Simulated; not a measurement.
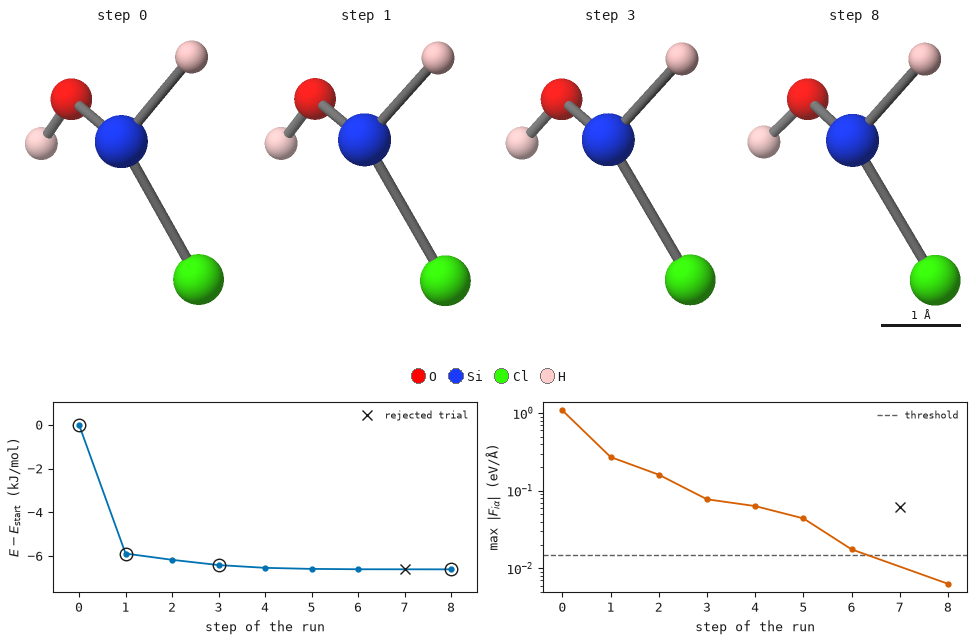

Frames of a relaxation of SiH$_{2}$OCl (multiplicity 2), marked on the history of the run. A ball-and-stick model, seen from a free direction.

The run prepares an end point of a later path (torsion) calculation, from a guessed geometry.

Level of theory: UHF/def2-SVP. Set-up: collinear spin; force threshold 0.015 eV/Å; at most 40 steps.

Describe the path.

The largest move after the best rigid fit is that of an H atom, 0.13 Å. Largest moves by element: H 0.13 Å, O 0.12 Å, Cl 0.08 Å, Si 0.06 Å. Some distances before and after: Cl–Si 2.042 → 2.083 Å, H–Si 1.448 → 1.474 Å, O–Si 1.628 → 1.641 Å, H–O 0.954 → 0.945 Å. Among the angles between lasting bonds that change: O–Si–H 102.1° → 107.1°, Cl–Si–H 112.6° → 108.9°, Si–O–H 124.2° → 121.1°. After 7 accepted moves (8 points after the start) the energy has fallen by 6.61 kJ/mol. The largest force component goes from 1.1 to 0.0063 eV/Å. The line search rejected the trial step at point 7 of the run. From step 0 to 1: an H atom moves most (0.07 Å), energy −5.89 kJ/mol. From step 1 to 3: the O atom moves most (0.05 Å), energy −0.53 kJ/mol. From step 3 to 8: an H atom moves most (0.04 Å), energy −0.20 kJ/mol.

Timing: the run behind this (5 atoms in its input) took 41 s on one thread of Intel Xeon at 2.5 GHz (Skylake/Cascade Lake), with a peak memory of 0.12 GiB. Command: `dft run input.yaml --threads 1 --pin off --max-ram 2048MiB --backend cpu --events-out ev --progress --plain --runs-dir out`. The host was shared with other jobs. The program was a development build.
